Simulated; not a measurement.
# 1T-TiO₂ monolayer: how its atoms lie

1T-TiO₂ monolayer; a = 2.977 Å in the plane. The picture shows the structure after relaxing cell and atoms with PBE with D3(BJ) dispersion.

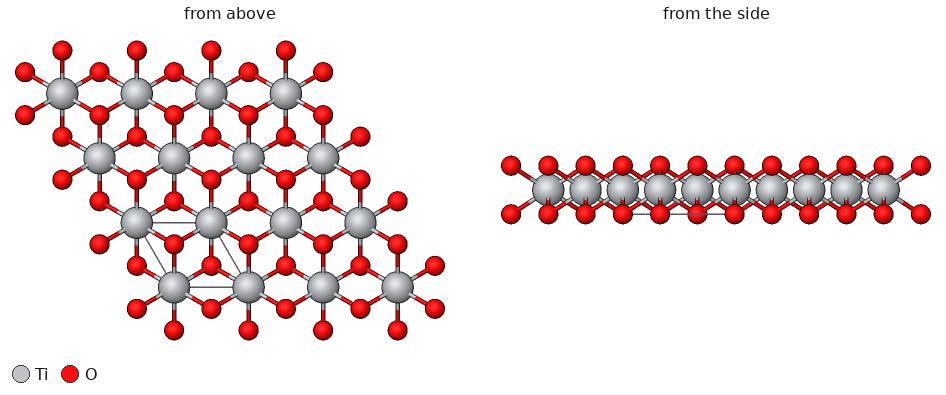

From bottom to top the planes hold O, Ti, O, and the layer measures 1.94 Å from the lowest to the highest nuclei. Around each Ti lie six O, at the corners of a distorted octahedron, 1.97 Å away. Seen from above, the upper and lower neighbours of Ti show at different places, turned by about 60°, which tells the octahedron from a prism.

Run time: 19 s on 2 threads of Arm Neoverse V1, shared host (cell relaxation, PBE-D3(BJ), TiO2, 3 atoms, k-mesh 12×12×1, cutoff 420 eV).
